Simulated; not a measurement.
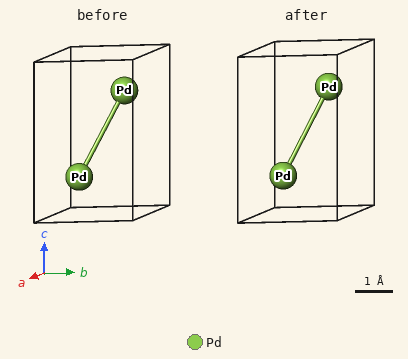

The structure of solid Pd (built on the hcp type) (coarse preliminary run) before (left) and after (right) a relaxation, at one scale.

Style: ball-and-stick. Shown: the cell of the calculation, slightly off an axis.

Method: DFT PBE, scalar-relativistic, plane waves, PAW.

Input file:
```yaml
crystal:
  lattice:
    - [2.7504564485, 0.0, 0.0]
    - [-1.3752282243, 2.3819651564, 0.0]
    - [0.0, 0.0, 4.4924121993]
  atoms:
    - { symbol: Pd, position: [0.3333333333, 0.6666666667, 0.75] }
    - { symbol: Pd, position: [0.6666666667, 0.3333333333, 0.25] }
basis:
  ecutwfc: 600
  ecutrho_ratio: 5
kpoints:
  mp_grid: { grid: [8, 8, 4] }
hamiltonian:
  xc: pbe
scf:
  occupations: { method: gaussian, width: 0.05 }
output:
  forces: true
  stress: true
  eigenvalues: true
relax:
  f_tol: 0.03
  max_steps: 60
  cell: { stress_tol: 0.3 }
```

> Describe what moved and what it gained.

The atoms keep their places relative to the cell (all moves are under 0.005 Å). The volume changes by +4.6 %, with a = b 2.750 → 2.769 Å (+0.7 %), c 4.492 → 4.636 Å (+3.2 %). Near-neighbour distances that change, for instance: Pd1–Pd2 2.751 → 2.816 Å, Pd1–Pd1 2.750 → 2.769 Å. The space group stays P6_3/mmc (No. 194). After 4 accepted moves (5 points after the start) the energy has fallen by 19.9 meV per atom. All forces vanish by symmetry, so only the cell relaxes. The pressure goes from 8.45 to 0.07 GPa. The SCF was repeated once at an unchanged geometry on a basis and grid sized afresh for the cell, which shifted the energy by less than 0.05 meV per atom at most.

The PBE cell relaxation behind this (2 atoms in its input) needed 4.5 s (wall time) on 4 threads (processor not recorded). The program was a development build.
